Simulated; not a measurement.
## Electronic structure of CH9HfN3 (SMILES [CH3][Hf]([NH2])([NH2])[NH2]) in real space

```
atom    x (Å)    y (Å)    z (Å)
   C  -1.5458   1.2555   0.0538
  Hf   0.1962  -0.1594  -0.0068
   N   1.5729   0.4657   1.3628
   N  -0.4834  -2.0269   0.4540
   N   0.9822  -0.1214  -1.8891
   H  -1.9062   1.4170   1.0771
   H  -1.2873   2.2409  -0.3530
   H  -2.3966   0.8824  -0.5294
   H   1.3572   0.6723   2.3294
   H   2.5494   0.6674   1.2036
   H  -0.1412  -2.6437   1.1766
   H  -1.2749  -2.4689   0.0048
   H   1.1415  -0.9067  -2.5036
   H   1.2360   0.7258  -2.3803
```

Geometry: PBE0-D4/def2-TZVP; core potentials replace the inner electrons of Hf.

Theory: RKS PBE0-D4/def2-TZVPP.

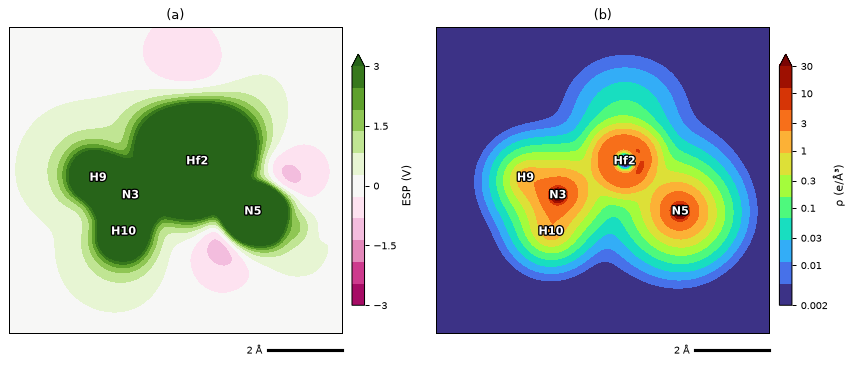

Figure 1. (a) molecular electrostatic potential; (b) electron density on the plane of atoms N3, Hf2 and N5.

Read the bonding off the picture.

- The section cuts through Hf, N and H sites.
- Hf–N (2.04 Å): ρ is about 0.79 e/Å³ halfway.
- N–H (1.01 Å): the density is about 2.8 e/Å³ at the midpoint.
- In this plane, outside the dense part of the molecule, the potential is most negative (−1.1 V) near N3 and N5.

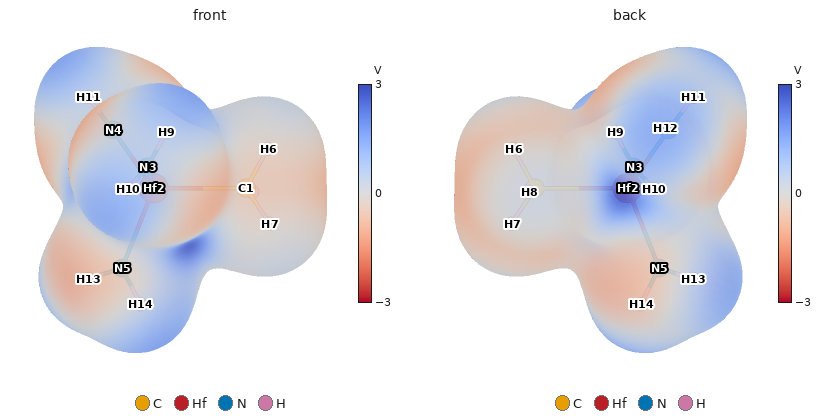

Figure 2. The molecular electrostatic potential painted on the density surface at 0.002 e/bohr³, seen from the front and from behind; the colour scale runs from red (negative) to blue (positive).

Describe the electrostatic potential map.

The most negative region (about −1.0 V) lies over N3, N4 and N5, the most positive (about +2.4 V) over Hf2.

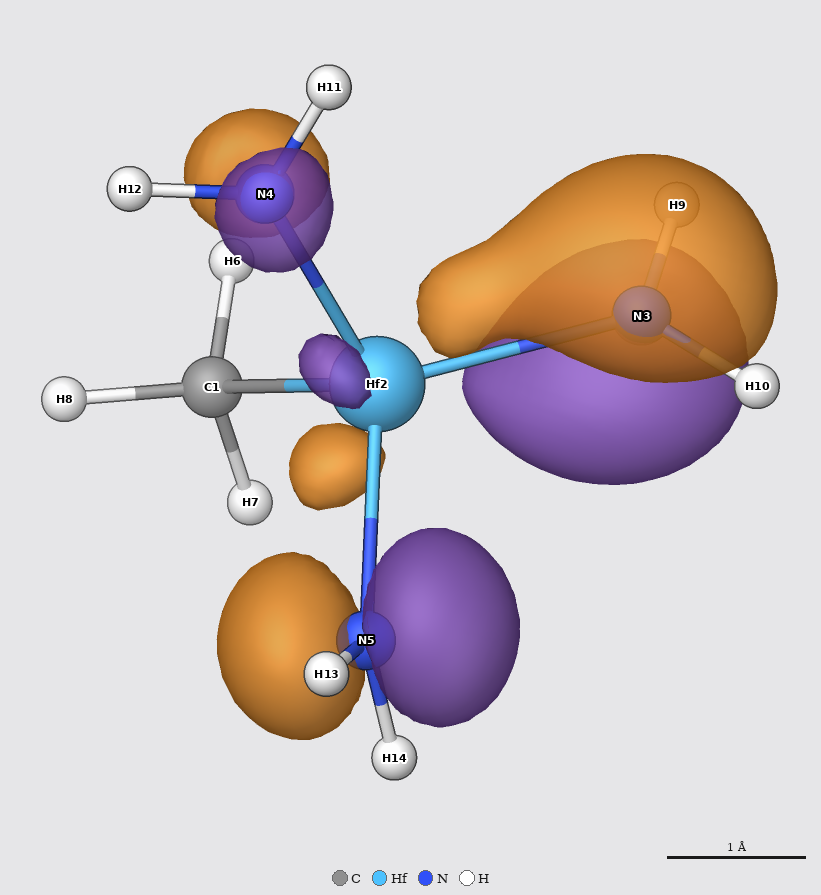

Figure 3. The HOMO−1 at ±0.15 Å⁻³ᐟ² (orange and purple are the two phases), seen at an oblique angle.

Describe this orbital and give its energy.

By Hirshfeld shares it lies mainly on N3 (about 45 %), N5 (about 20 %), Hf2 (about 15 %) and N4 (about 5 %). It is one of a degenerate set, so its orientation is arbitrary. Its energy is −7.25 eV.

Cost: the PBE0-D4/def2-TZVPP single point behind this (14 atoms in its input) needed 3.5 s on 4 threads of Arm Neoverse V2. Command: `dft run in.yaml --threads 4 --pin off --events-out ev --progress --plain --max-ram 11315MiB`. The host was shared, and the program was a development build.
